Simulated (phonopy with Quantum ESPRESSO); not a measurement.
# WS₂: zone-centre modes as displacements

A single layer of WS₂ with a hexagonal cell, 3.1 Å from its lowest to its highest nuclei. The arrows show how the atoms move in one of the vibrations at the zone centre; half a period later all arrows turn round. Modes computed with LDA in Quantum ESPRESSO and phonopy from the forces in 1 × 1 × 1 supercells with displaced atoms (9 × 9 × 1 k-points for the unit cell).

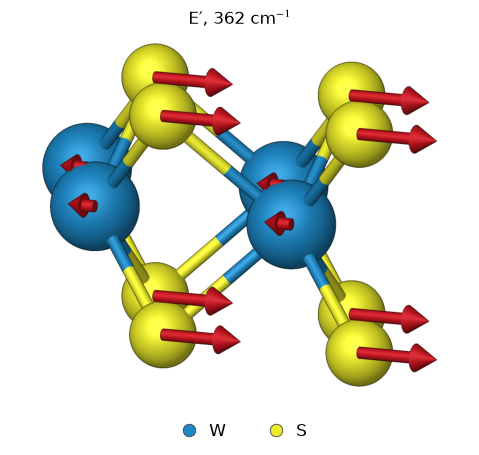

The E′ mode at 362 cm⁻¹ is twofold, so the motion can also point elsewhere; in it S has 74 % of the kinetic energy.

Cost of the run (Quantum ESPRESSO, forces on displaced supercells, LDA, WS2, 3 atoms, k-mesh 9×9×1, supercell 1×1×1): 95 s of wall time on 2 threads of Intel Xeon at 2.60GHz (Ice Lake), shared host.

[This study's Quantum ESPRESSO runs used version 7.5.]
